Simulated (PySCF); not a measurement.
Single-point calculation of C$_{3}$H$_{5}$

The run: single-point calculation of C$_{3}$H$_{5}$, multiplicity 2, SMILES C=[C]C. Method and program: MP2/aug-cc-pVTZ, UHF (PySCF 2.14.0).

The geometry: force field.

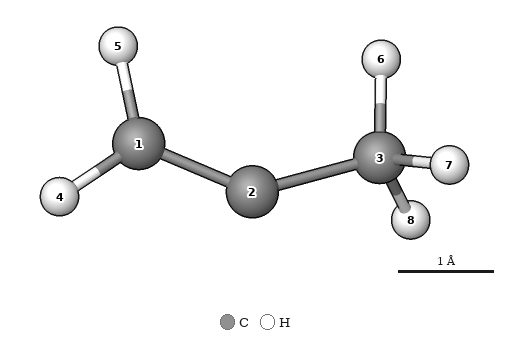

The structure (ball-and-stick view, seen at a tilt; atoms are numbered from 1 in the order of the input). Bond lengths as drawn: C–C 1.30 to 1.46 Å and C–H 1.09 to 1.10 Å.

Key numbers

- outcome: converged
- total energy: −116.998809 hartree
- SCF energy: −116.477397 hartree
- correlation energy: −0.521412 hartree
- basis functions: 253
- ⟨S²⟩: 0.906
- hardware: 4 threads of Arm Neoverse V1, 24 GiB of memory available, shared host
- wall time: 55 s (CPU time 3.6 min)
- peak memory: 6.7 GiB

Remarks

Further notes kept with the run: the logged alpha LUMO, the gap or both are in doubt; spin contamination. ⟨S²⟩ is 0.91 against 0.75 for a pure state: the solution is spin-contaminated.

The input (job.py)
```python
from pyscf import gto, scf, mp

mol = gto.Mole()
mol.atom = '''
C      1.430310    -0.166764     0.276341
C      0.185100    -0.523512     0.120062
C     -1.127810     0.053784    -0.172781
H      2.218669    -0.877850     0.500380
H      1.737008     0.879210     0.186653
H     -1.054799     1.142825    -0.307140
H     -1.552610    -0.369627    -1.086152
H     -1.835372    -0.138036     0.637483
'''
mol.spin = 1
mol.max_memory = 7440
mol.basis = 'aug-cc-pvtz'
mol.verbose = 4
mol.build()

mf = scf.UHF(mol)
mf.conv_tol = 1e-09
mf.kernel()
if not mf.converged:
    mf = mf.newton().run(mf.mo_coeff, mf.mo_occ)

pt = mp.MP2(mf).run()
e_final = pt.e_tot
print(f'total energy: {e_final:.8f} hartree')
```

Run as:
```bash
OMP_NUM_THREADS=4 python job.py
```

What the program printed
```
PySCF version 2.14.0

[INPUT] num. atoms = 8
[INPUT] num. electrons = 23
[INPUT] charge = 0
[INPUT] spin (= nelec alpha-beta = 2S) = 1
[INPUT] symmetry False subgroup None
[INPUT] Mole.unit = angstrom
[INPUT] Symbol           X                Y                Z      unit          X                Y                Z       unit  Magmom
[INPUT]  1 C      1.430310000000  -0.166764000000   0.276341000000 AA    2.702894173227  -0.315138287437   0.522208806988 Bohr   0.0
[INPUT]  2 C      0.185100000000  -0.523512000000   0.120062000000 AA    0.349788305657  -0.989294302923   0.226884297968 Bohr   0.0
[INPUT]  3 C     -1.127810000000   0.053784000000  -0.172781000000 AA   -2.131252020546   0.101637029884  -0.326508769528 Bohr   0.0
[INPUT]  4 H      2.218669000000  -0.877850000000   0.500380000000 AA    4.192676771063  -1.658896078449   0.945581158210 Bohr   0.0
[INPUT]  5 H      1.737008000000   0.879210000000   0.186653000000 AA    3.282469396179   1.661466105979   0.352723050328 Bohr   0.0
[INPUT]  6 H     -1.054799000000   1.142825000000  -0.307140000000 AA   -1.993281226465   2.159626258306  -0.580410481899 Bohr   0.0
[INPUT]  7 H     -1.552610000000  -0.369627000000  -1.086152000000 AA   -2.934007678261  -0.698493798245  -2.052529809649 Bohr   0.0
[INPUT]  8 H     -1.835372000000  -0.138036000000   0.637483000000 AA   -3.468350416695  -0.260850235330   1.204668279066 Bohr   0.0

nuclear repulsion = 64.0105681970527
number of shells = 84
number of NR pGTOs = 299
number of NR cGTOs = 253
basis = aug-cc-pvtz
ecp = {}

******** <class 'pyscf.scf.uhf.UHF'> ********
method = UHF
initial guess = minao
damping factor = 0
level_shift factor = 0
DIIS = <class 'pyscf.scf.diis.CDIIS'>
diis_start_cycle = 1
diis_space = 8
diis_damp = 0
SCF conv_tol = 1e-09
SCF conv_tol_grad = None
SCF max_cycles = 50
direct_scf = True
direct_scf_tol = 1e-13
number electrons alpha = 12  beta = 11
Set gradient conv threshold to 3.16228e-05
init E= -116.799741530276
  alpha nocc = 12  HOMO = -0.106174622313336  LUMO = 0.0266869228456429
  beta  nocc = 11  HOMO = -0.260519160703925  LUMO = -0.106174622313336

WARN: HOMO -0.106174622313336 >= LUMO -0.106174622313336

cycle= 1 E= -116.418638603854  delta_E= 0.381  |g|= 0.23  |ddm|= 1.56
  alpha nocc = 12  HOMO = -0.351452766224757  LUMO = 0.0377191778352744
  beta  nocc = 11  HOMO = -0.379989191173344  LUMO = 0.0244186688825438
  HOMO = -0.351452766225  LUMO = 0.0244186688825  gap/eV = 10.22798
cycle= 2 E= -116.464659399318  delta_E= -0.046  |g|= 0.0875  |ddm|= 0.302
  alpha nocc = 12  HOMO = -0.345833909080138  LUMO = 0.037677683583663
  beta  nocc = 11  HOMO = -0.361750904359706  LUMO = 0.0288249501683223
  HOMO = -0.34583390908  LUMO = 0.0288249501683  gap/eV = 10.19499
cycle= 3 E= -116.472175630132  delta_E= -0.00752  |g|= 0.0416  |ddm|= 0.113
  alpha nocc = 12  HOMO = -0.365224471460783  LUMO = 0.0381245596329086
  beta  nocc = 11  HOMO = -0.363687018739618  LUMO = 0.0286929772333452
  HOMO = -0.36368701874  LUMO = 0.0286929772333  gap/eV = 10.67720
cycle= 4 E= -116.474158613671  delta_E= -0.00198  |g|= 0.0177  |ddm|= 0.0602
  alpha nocc = 12  HOMO = -0.368174075843715  LUMO = 0.0379882791790128
  beta  nocc = 11  HOMO = -0.365352372596004  LUMO = 0.0287821955881089
  HOMO = -0.365352372596  LUMO = 0.0287821955881  gap/eV = 10.72495
cycle= 5 E= -116.474834395799  delta_E= -0.000676  |g|= 0.0123  |ddm|= 0.0315
  alpha nocc = 12  HOMO = -0.369845827215894  LUMO = 0.0380316691930079
  beta  nocc = 11  HOMO = -0.364878852074281  LUMO = 0.0288498687016386
  HOMO = -0.364878852074  LUMO = 0.0288498687016  gap/eV = 10.71390
cycle= 6 E= -116.475311260852  delta_E= -0.000477  |g|= 0.0104  |ddm|= 0.0245
  alpha nocc = 12  HOMO = -0.370818873440939  LUMO = 0.0380271068487177
  beta  nocc = 11  HOMO = -0.366587376149436  LUMO = 0.0289007662907423
  HOMO = -0.366587376149  LUMO = 0.0289007662907  gap/eV = 10.76178
cycle= 7 E= -116.475942193587  delta_E= -0.000631  |g|= 0.00894  |ddm|= 0.0328
  alpha nocc = 12  HOMO = -0.371494873798193  LUMO = 0.0380099484120506
  beta  nocc = 11  HOMO = -0.373115215620079  LUMO = 0.0289774923017223
  HOMO = -0.371494873798  LUMO = 0.0289774923017  gap/eV = 10.89741
cycle= 8 E= -116.477058623531  delta_E= -0.00112  |g|= 0.0053  |ddm|= 0.0759
  alpha nocc = 12  HOMO = -0.371298222444954  LUMO = 0.0379802970882683
  beta  nocc = 11  HOMO = -0.378314704677123  LUMO = 0.0290702472296542
  HOMO = -0.371298222445  LUMO = 0.0290702472297  gap/eV = 10.89458
cycle= 9 E= -116.477392584629  delta_E= -0.000334  |g|= 0.00154  |ddm|= 0.0601
  alpha nocc = 12  HOMO = -0.371540732006063  LUMO = 0.0379826656168954
  beta  nocc = 11  HOMO = -0.377135157280016  LUMO = 0.0290721659595751
  HOMO = -0.371540732006  LUMO = 0.0290721659596  gap/eV = 10.90123
cycle= 10 E= -116.477391930545  delta_E= 6.54e-07  |g|= 0.000873  |ddm|= 0.00583
  alpha nocc = 12  HOMO = -0.371527817816737  LUMO = 0.0379759612287495
  beta  nocc = 11  HOMO = -0.378448877539945  LUMO = 0.0290839949411598
  HOMO = -0.371527817817  LUMO = 0.0290839949412  gap/eV = 10.90120
cycle= 11 E= -116.477396869696  delta_E= -4.94e-06  |g|= 0.000325  |ddm|= 0.00837
  alpha nocc = 12  HOMO = -0.371459165049805  LUMO = 0.0379768696927514
  beta  nocc = 11  HOMO = -0.378104210005532  LUMO = 0.0290836199035071
  HOMO = -0.37145916505  LUMO = 0.0290836199035  gap/eV = 10.89932
cycle= 12 E= -116.477397084287  delta_E= -2.15e-07  |g|= 0.000144  |ddm|= 0.00194
  alpha nocc = 12  HOMO = -0.371491988987119  LUMO = 0.0379764336866911
  beta  nocc = 11  HOMO = -0.378366289215613  LUMO = 0.0290843937592947
  HOMO = -0.371491988987  LUMO = 0.0290843937593  gap/eV = 10.90024
cycle= 13 E= -116.477397161318  delta_E= -7.7e-08  |g|= 5.37e-05  |ddm|= 0.00133
  alpha nocc = 12  HOMO = -0.371476865911532  LUMO = 0.0379765263222356
  beta  nocc = 11  HOMO = -0.378273304445059  LUMO = 0.0290844437864912
  HOMO = -0.371476865912  LUMO = 0.0290844437865  gap/eV = 10.89983
cycle= 14 E= -116.477397175656  delta_E= -1.43e-08  |g|= 1.7e-05  |ddm|= 0.000428
  alpha nocc = 12  HOMO = -0.371482646389141  LUMO = 0.037976584021543
  beta  nocc = 11  HOMO = -0.378287860788792  LUMO = 0.0290843153977164
  HOMO = -0.371482646389  LUMO = 0.0290843153977  gap/eV = 10.89998
cycle= 15 E= -116.477397176482  delta_E= -8.25e-10  |g|= 5.87e-06  |ddm|= 8.65e-05
  alpha nocc = 12  HOMO = -0.371483302146439  LUMO = 0.0379766124254607
  beta  nocc = 11  HOMO = -0.378287676156788  LUMO = 0.0290843519877524
  HOMO = -0.371483302146  LUMO = 0.0290843519878  gap/eV = 10.90000
```

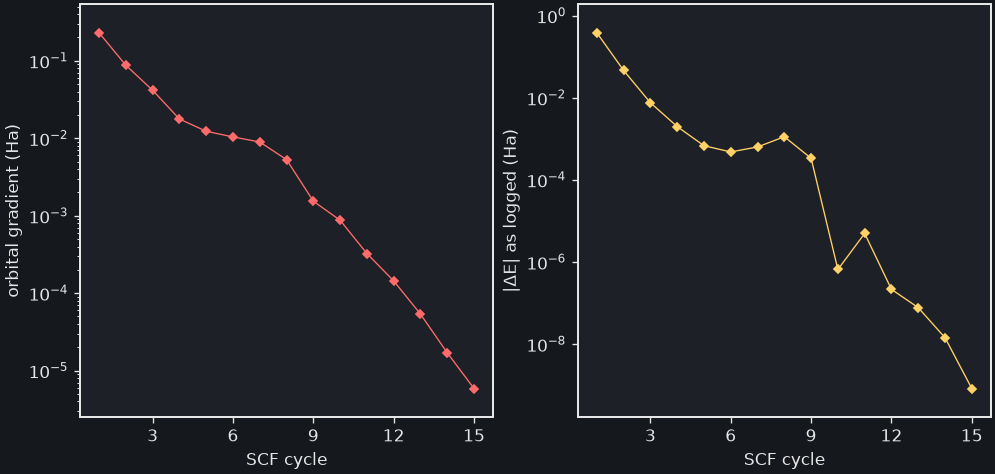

Convergence of the self-consistent field: orbital gradient and size of the energy change against the SCF cycle. The residual falls at every step.

```
Extra cycle  E= -116.47739717652  delta_E= -3.89e-11  |g|= 3.31e-06  |ddm|= 1.13e-05
converged SCF energy = -116.47739717652  <S^2> = 0.90579066  2S+1 = 2.1501541

******** <class 'pyscf.mp.ump2.UMP2'> ********
nocc = (np.int64(12), np.int64(11)), nmo = (253, 253)
E(UMP2) = -116.998809448786  E_corr = -0.52141227226515
E(SCS-UMP2) = -117.005205169785  E_corr = -0.52780799326416
E_corr(same-spin) = -0.112946230908485
E_corr(oppo-spin) = -0.408466041356665
total energy: -116.99880945 hartree
```
